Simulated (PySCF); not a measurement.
# C₃H₄NO (SMILES [H]/N=C\[C@H]1[CH]O1) (doublet): what the fields show

| atom | x (Å) | y (Å) | z (Å) |
| --- | --- | --- | --- |
| N | -1.9460 | -0.0533 | -0.4623 |
| C | -0.8835 | -0.2267 | 0.1813 |
| C | 0.5002 | -0.1365 | -0.3314 |
| C | 1.5261 | 0.5614 | 0.4302 |
| O | 1.5138 | -0.7860 | 0.4543 |
| H | -1.8279 | 0.1588 | -1.4524 |
| H | -0.9717 | -0.4523 | 1.2404 |
| H | 0.6343 | -0.2178 | -1.4075 |
| H | 1.4683 | 1.1585 | 1.3223 |

Geometry: GFN2-xTB.

These are results of UKS B3LYP, pcH-1 on C H N O, non-relativistic, mean-field spin-orbit, GIAO (PySCF 2.14.0, density-fitted response routines), not measurements.

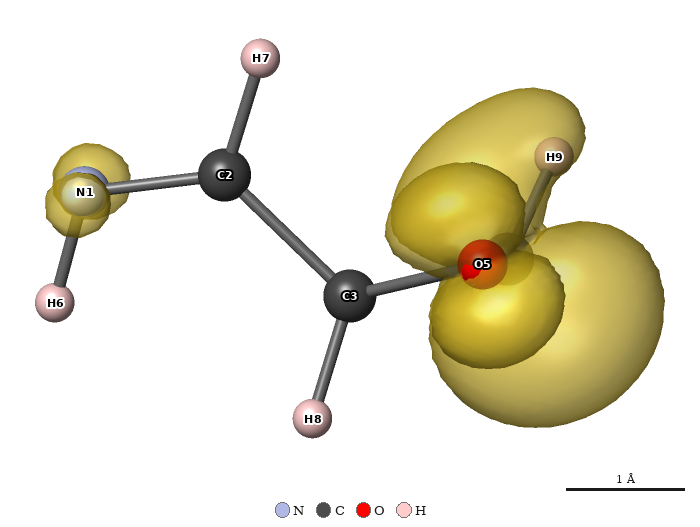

Figure 1. Isosurfaces of the spin density (α minus β) at +0.03 (yellow) and −0.03 e/Å³ (cyan), seen across its widest extent.

> Where is the unpaired spin?

The unpaired spin (1 electron) lies mostly on C4 (about 0.7) and O5 (about 0.2), in electrons by Hirshfeld's partition. Only one sign reaches the isovalue.

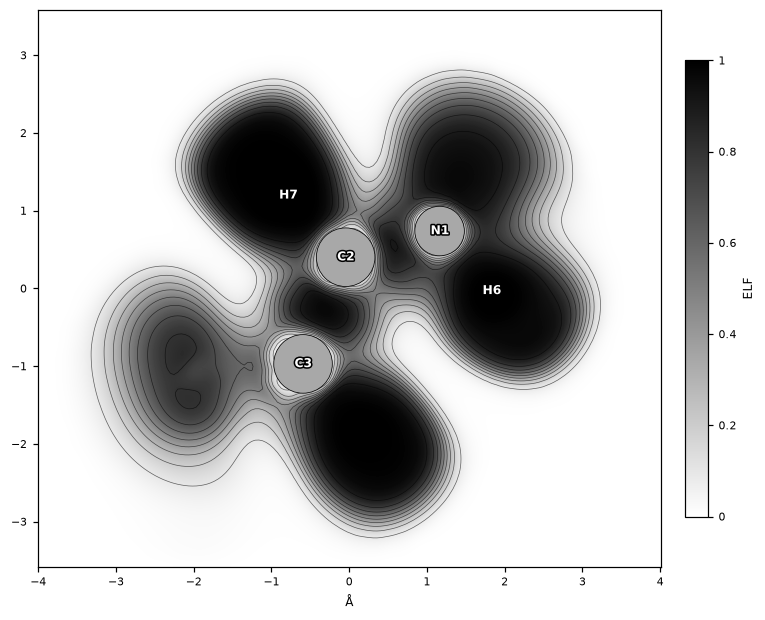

Figure 2. ELF on the plane of atoms N1, C2 and H7. Grey discs cover the atomic cores.

> Read the bonding off the picture.

The section cuts through N, C and H sites.
C–N (1.25 Å): the ELF peaks at about 0.90 between the atoms; a short, multiple covalent bond.
C–C (1.48 Å): the ELF peaks at about 0.95 between the atoms, as expected for a shared electron pair.
N–H (1.02 Å): the ELF climbs to about 1 towards the hydrogen, as it does in any bond to H; an ordinary covalent bond to hydrogen.
C–H (1.09 Å): the ELF climbs to about 1 towards the hydrogen; an ordinary covalent bond to hydrogen.
The ELF also peaks beside N1, away from the bonds: non-bonding electrons, paired or unpaired.

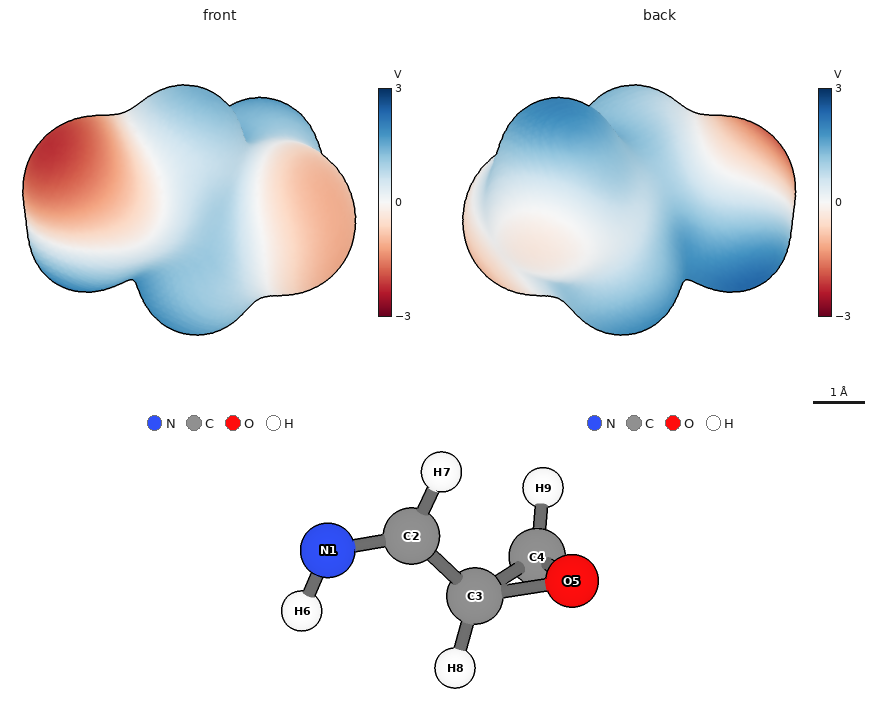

Figure 3. The molecular electrostatic potential painted on the density surface at 0.004 e/bohr³, seen from the front and from behind; the colour scale runs from red (negative) to blue (positive). The bare structure is drawn below in the same view.

> Which sites attract a positive test charge, and which a negative one?

A positive charge is drawn to the negative regions and a negative charge to the positive ones. The most negative region (about −2.1 V, or −48 kcal/mol for a unit charge) lies over N1, the most positive (about +2.2 V, or +51 kcal/mol for a unit charge) over H6. N1 is a likely acceptor of a hydrogen bond.

The PySCF run behind this (9 atoms in its input) needed 14 s (wall time) on one thread of Arm Neoverse V2, with a peak memory of 0.58 GiB. The host was shared, so the time is rough.
